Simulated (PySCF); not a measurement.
# C₄H₉BrOSi (SMILES Br[SiH]1CCOCC1): what the fields show

Input

```
{"job": {"kind": "uv", "xc": "CAM-B3LYP", "basis": "def2-SVPD", "nstates": 8, "ntriplets": 3}, "charge": 0, "multiplicity": 1}
Br     0.209367    -0.659748     2.861544
Si    -0.065999    -1.293756     0.739979
C     -1.551557    -0.346773     0.040440
C     -1.112568     1.079543    -0.309089
O      0.004195     1.129021    -1.165933
C      1.232242     0.828201    -0.545392
C      1.420440    -0.664760    -0.253548
H     -0.217198    -2.741768     0.775476
H     -1.909463    -0.835284    -0.866138
H     -2.388988    -0.297680     0.736734
H     -1.909646     1.598139    -0.848956
H     -0.900416     1.640951     0.614618
H      1.330757     1.404915     0.387905
H      1.998033     1.175085    -1.244883
H      1.485070    -1.201027    -1.200586
H      2.368133    -0.806114     0.266419
```

Run with:

```sh
OMP_NUM_THREADS=1 python probes_run.py task.json out
```

Geometry: GFN2-xTB.

Computed with PySCF, CAM-B3LYP/def2-SVPD, SCF density, gas phase.

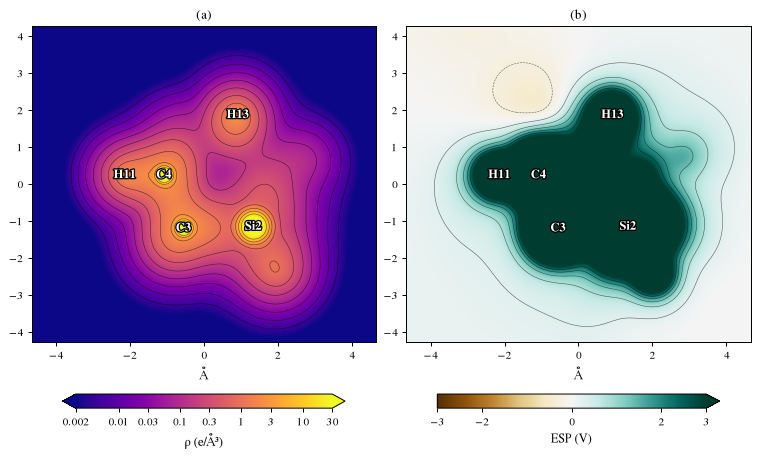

Figure 1. (a) total electron density; (b) electrostatic potential on the plane of atoms Si2, C3 and C4.

Describe what can be read from this map.

Answer.
- The plane passes through Si, C and H nuclei.
- C–C (1.53 Å): ρ at the midpoint is about 1.6 e/Å³.
- C–Si (1.90 Å): ρ is about 0.96 e/Å³ halfway.
- C–H (1.09 Å): ρ is about 2 e/Å³ halfway.
- In this plane, outside the dense part of the molecule, the potential is most negative (−0.5 V) near O5, which lies off the plane.

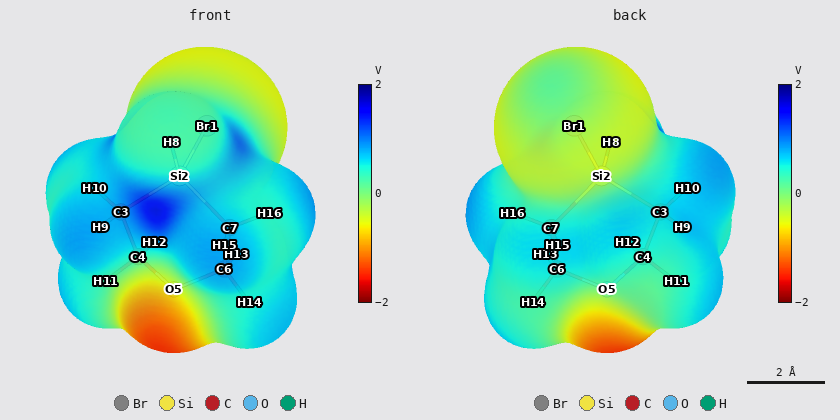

Figure 2. The electrostatic potential painted on the density surface at 0.002 e/bohr³, seen from the front and from behind; red is negative and blue positive.

Describe the electrostatic potential map.

Answer. The most negative region (about −1.4 V, or −32 kcal/mol for a unit charge) lies over O5, the most positive (about +1.5 V, or +35 kcal/mol for a unit charge) over Si2. Br1 shows a σ-hole: about +0.2 V at the tip opposite its bond, against about −0.4 V, or −9 kcal/mol for a unit charge on its flanks. O5 is a likely acceptor of a hydrogen bond.

Run time: the TDDFT CAM-B3LYP/def2-SVPD run behind this (16 atoms in its input) took 81 s of wall time on one thread of Arm Neoverse V2, with a peak memory of 1.1 GiB. The host was shared with other jobs.
